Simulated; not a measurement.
**GeH$_{4}$O···CH$_{4}$: density, localisation and related maps**

Input

```
crystal:
  periodic: [false, false, false]
  atoms:
    - { symbol: Ge, position_ang: [0.0, 0.0, 0.0] }
    - { symbol: C, position_ang: [0.0, 0.0, 2.31] }
    - { symbol: H, position_ang: [-0.9996, -0.3092, 2.6805] }
    - { symbol: H, position_ang: [0.7676, -0.7111, 2.6805] }
    - { symbol: H, position_ang: [0.232, 1.0203, 2.6805] }
    - { symbol: H, position_ang: [1.4616, 0.0, -0.5162] }
    - { symbol: O, position_ang: [-0.8337, 1.4443, -0.5894] }
    - { symbol: H, position_ang: [-1.7915, 1.2136, -0.8118] }
    - { symbol: H, position_ang: [-0.73, -1.2648, -0.5162] }
    - { symbol: H, position_ang: [0.6884, -1.615, 0.5833] }
    - { symbol: H, position_ang: [0.5495, -1.2893, 1.5621] }
basis:
  gaussian: { orbitals: def2-SVP }
hamiltonian:
  xc: pbe0
relax:
  f_tol: 0.15
  max_steps: 25
  restrain:
    - { distance: [0, 9], at: 1.55, k: 30.0 }
    - { distance: [10, 1], at: 1.11, k: 30.0 }
    - { distance: [0, 1], at: 3.16, k: 30.0 }
    - { distance: [10, 9], at: 1.86, k: 30.0 }
output:
  orbitals: {}
```

Command:

```sh
dft run input.yaml --threads 2 --pin off --max-ram 3072MiB --backend cpu --events-out ev --progress --plain --runs-dir out
```

The fields are those of the run's last geometry, not of the input's.

Theory: RKS PBE0/def2-SVP.

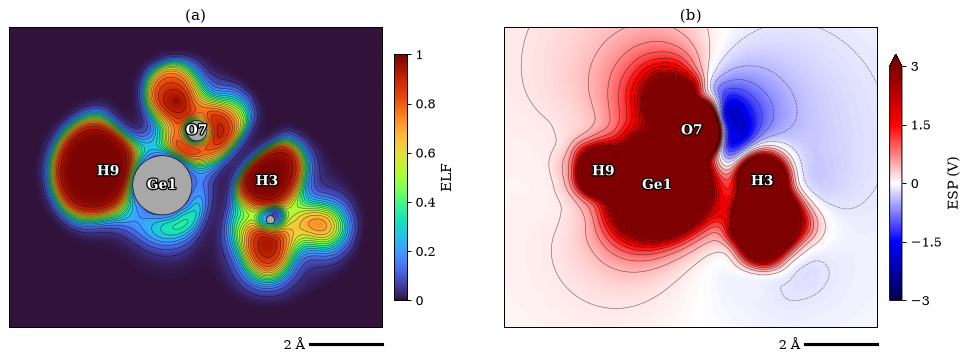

Figure 1. (a) electron localisation function; (b) molecular electrostatic potential on the plane of atoms O7, Ge1 and H9. Grey discs cover the atomic cores in the ELF map.

Q: Read the bonding off the picture.

A: The plane passes through Ge, H and O nuclei.
Ge–O (1.79 Å): the ELF peaks at about 0.85 in the valence shell of O, 0.6 Å from its nucleus, and is about 0.35 at the midpoint.
Ge–H (1.55 Å): the ELF climbs to about 1 towards the hydrogen.
The ELF also peaks beside O7, away from the bonds: lone-pair regions.
Outside the dense part of the complex the potential is most negative (−2.0 V) near O7.

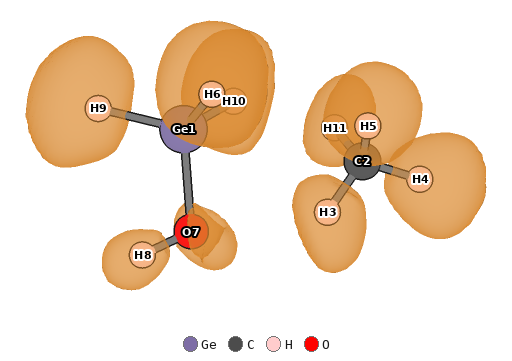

Figure 2. Isosurface of the electron localisation function at 0.85 (orange), seen across its widest extent. Core shells and regions of very low density are left out.

Q: Where are the electrons localised?

A: The ELF exceeds this value in eight regions around hydrogen nuclei and one lobe on O, pointing away from the bonds (lone pairs, which may merge into one lobe). Profiles from the grid: H10···H11 (1.87 Å): the ELF dips to about 0.10 between them.

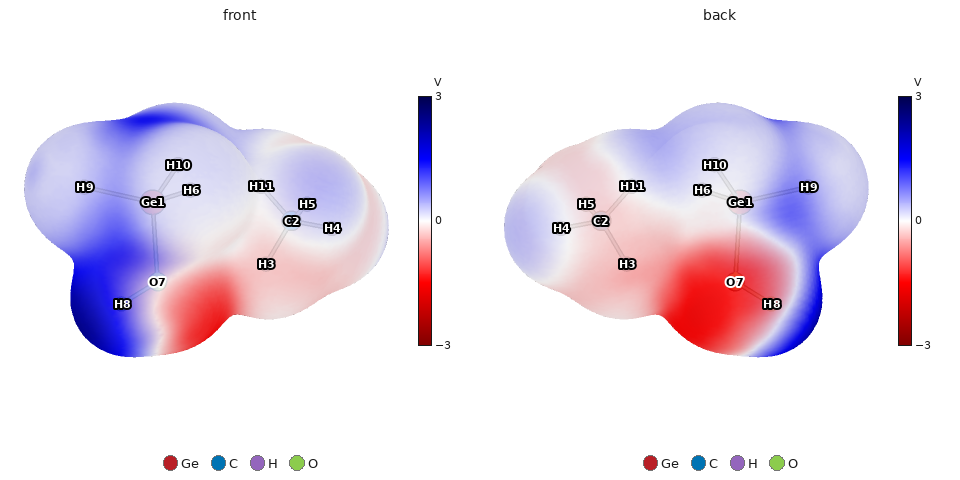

Figure 3. The molecular electrostatic potential painted on the density surface at 0.002 e/bohr³, seen from the front and from behind; the colour scale runs from red (negative) to blue (positive).

Q: Which sites attract a positive test charge, and which a negative one?

A: A positive charge is drawn to the negative regions and a negative charge to the positive ones. The most negative region (about −1.6 V) lies over O7, the most positive (about +2.3 V) over H8. O7 is a likely acceptor of a hydrogen bond.

Cost: the PBE0/def2-SVP relaxation behind this (11 atoms in its input) needed 55 s (wall time) on 2 threads of Arm Neoverse V1, with a peak memory of 0.22 GiB. The host was shared with other jobs. The program was a development build.
